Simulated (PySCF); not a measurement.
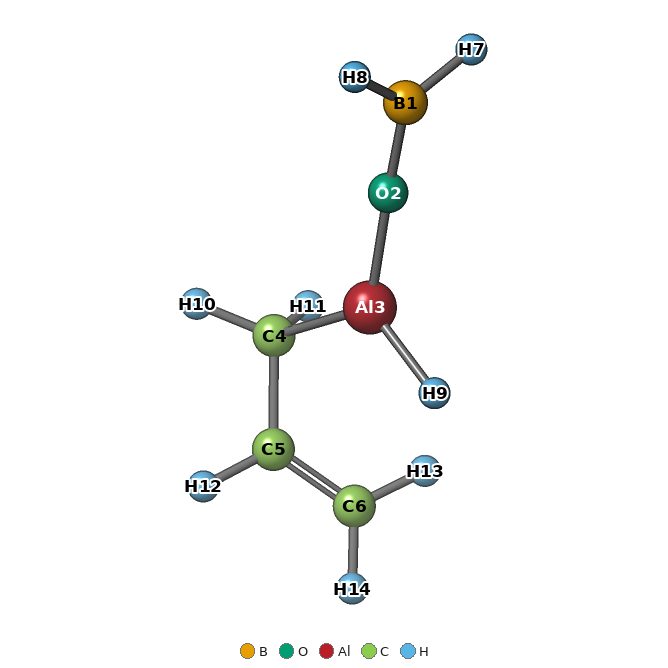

The geometry was computed by an optimisation with GFN2-xTB. No frequency run is at hand to confirm it as a minimum. Method: B3LYP/pcJ-1 indirect spin-spin coupling, non-relativistic, gas phase (PySCF 2.14.0). Isotopes: 27Al, 11B, 13C, 1H, 17O.

Give the spin–spin coupling constants of these pairs, with the number of bonds between them: B1/H7, B1/O2, B1/H8, B1/Al3, B1/H9.

```
   pair  bonds apart  J (Hz)
 B1, H7            1   143.5
 B1, O2            1   −16.9
 B1, H8            1   143.9
B1, Al3            2     7.4
 B1, H9            3     1.3
```

The geometry is semi-empirical. Around Al, B such bond lengths and angles can be off by a tenth of an ångström or more and by several degrees, and values that hang on the shape move with them.

Run time: the B3LYP/pcJ-1 indirect spin-spin coupling run behind this (14 atoms in its input) took 53 s of wall time on one thread of Arm Neoverse V1, with a peak memory of 0.94 GiB. The host was shared with other jobs, which can slow a run.
